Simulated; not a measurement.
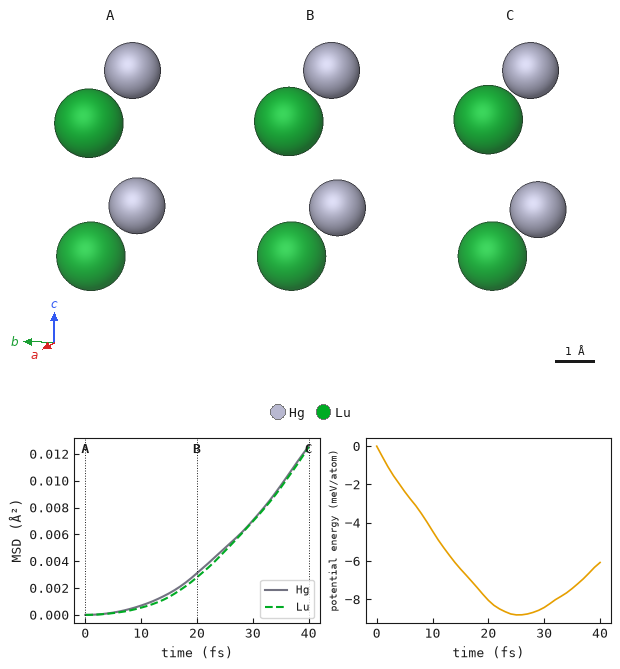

Molecular dynamics of a slab of composition LuHg (4 atoms in the cell), 40 fs long. Frames (A at 0 fs, B at 20 fs, C at 40 fs) and the history of the run. A spheres-only model of the simulation cell, with the vacuum cut short, seen slightly off an axis.

The calculation used an electronic-structure code, DFT, PAW plane waves, PBE. Run with plane-wave cutoff 420 eV; k-point mesh 4 × 4 × 1; Fermi-Dirac smearing 0.05 eV; Langevin thermostat (NVT); set temperature 600 K; time step 1 fs.

Input
```yaml
crystal:
  lattice:
    - [3.622293, 0.0, 0.0]
    - [0.132972, -3.604108, 0.0]
    - [0.0, 0.0, 16.019571]
  atoms:
    - { symbol: Hg, position: [0.980337, 0.012371, 0.161738] }
    - { symbol: Hg, position: [0.965419, 0.050021, 0.385573] }
    - { symbol: Lu, position: [0.497414, 0.498636, 0.05471] }
    - { symbol: Lu, position: [0.505789, 0.511162, 0.275982] }
kpoints:
  mp_grid: { grid: [4, 4, 1] }
magnetization:
  spin_polarized: false
scf:
  occupations: { method: fermi_dirac, width: 0.05 }
hamiltonian:
  pseudopotentials: { kind: paw }
  xc: pbe
basis:
  ecutwfc: 420
md:
  timestep: 1.0
  n_steps: 40
  ensemble: nvt_langevin
  temperature: 600.0
  initial_velocities: maxwell_boltzmann
  seed: 167546
```

Run as
```bash
dft run input.yaml --threads 2 --pin off --max-ram 2560MiB --backend cpu --events-out ev --progress --plain --runs-dir out
```

**Describe the run.**

Root-mean-square distances from the starting positions over the second half, with the common drift of all atoms taken out: Hg 0.09 Å, Lu 0.08 Å. The run lasts only 40 fs, too short to tell vibration from diffusion. Over the second half the temperature averages 694 K (spread ±71 K). The potential energy in the second half lies on average 7.9 meV per atom below the first frame.

Limits of the set-up: the k-point mesh is coarse for a cell with partly filled bands.

Run time: the run behind this (4 atoms in its input) took 2 min on 2 threads of Arm Neoverse V2. The host was shared with other jobs. The program was a development build.
